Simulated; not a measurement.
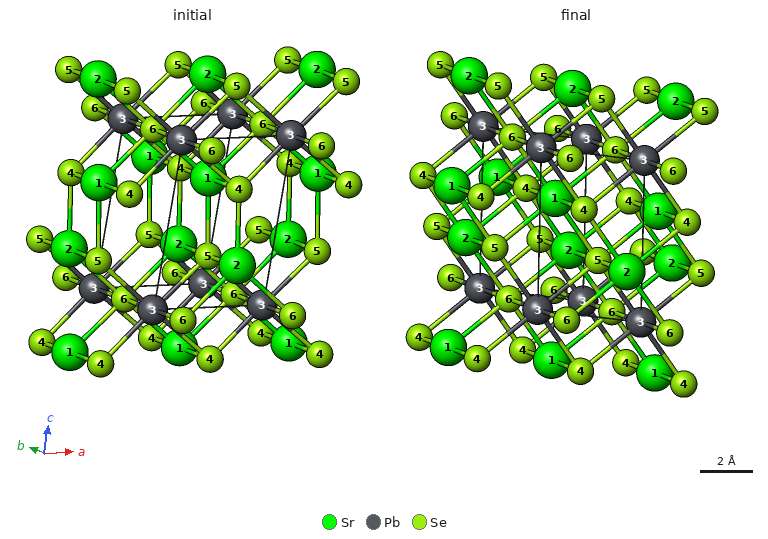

The structure of solid Sr$_{2}$PbSe$_{3}$ (built on the Li2CeO3-65 type type) before (left) and after (right) a relaxation, at one scale.

A ball-and-stick model of the cell of the calculation, reduced to other axes, seen slightly off an axis. Lengths and directions refer to the drawn axes.

Case: shaken.

The calculation used an electronic-structure code, DFT, PBEsol, plane waves, PAW. Settings: plane-wave cutoff 420 eV; k-point mesh 4 × 4 × 4; occupations fermi dirac; smearing width 0.05 eV; no spin polarisation; cell and atoms relaxed; force threshold 0.01 eV/Å; at most 120 steps.

Q: Describe what moved and what it gained.

A: Over 10 accepted moves (11 points after the start) the energy falls by 151 meV per atom. The largest force component goes from 0.35 to 0.00066 eV/Å. The pressure goes from −0.06 to 0.00 GPa. At 1 point the geometry stayed and the basis and grid were re-selected for the new cell (energy shift of less than 0.05 meV per atom at most each time). The largest move relative to the cell is that of Se4, 0.76 Å roughly along [−3 −1 −1]. Largest moves by element: Se 0.76 Å, Sr 0.70 Å, Pb 0.04 Å. The drawn cell changes as follows: a 4.559 → 4.366 Å (−4.2 %), b 6.154 → 6.171 Å (+0.3 %), c 7.708 → 7.563 Å (−1.9 %), α 113.3° → 114.1°, β 90.4° → 106.8°, γ 90.6° → 90.0°; the volume changes by −11.1 %. Some distances before and after: Sr1–Se5 5.481 → 3.097 Å, Pb3–Se4 2.955 → 3.089 Å, Sr2–Se4 2.984 → 3.097 Å, Sr1–Se6 3.012 → 3.077 Å. New near contacts form: Sr1–Se5 (5.48 → 3.10 Å), Sr2–Se4 (5.48 → 3.10 Å). Bond angles that change, for instance: Sr2–Se4–Pb3 129.3° → 179.9°, Se4–Sr2–Se6 130.9° → 179.6°, Sr1–Se5–Pb3 131.8° → 179.9°. The space group (tolerance 0.01 Å) goes from P1 (No. 1) to Immm (No. 71).

The PBEsol relaxation behind this (6 atoms in its input) needed 3.1 min of wall time on 2 threads of Arm Neoverse V2, with a peak memory of 0.6 GiB. Command: `dft run input.yaml --threads 2 --pin off --max-ram 2211MiB --backend cpu --events-out ev --progress --plain --runs-dir out`. The host was shared, so the time is rough. The program was a development build.
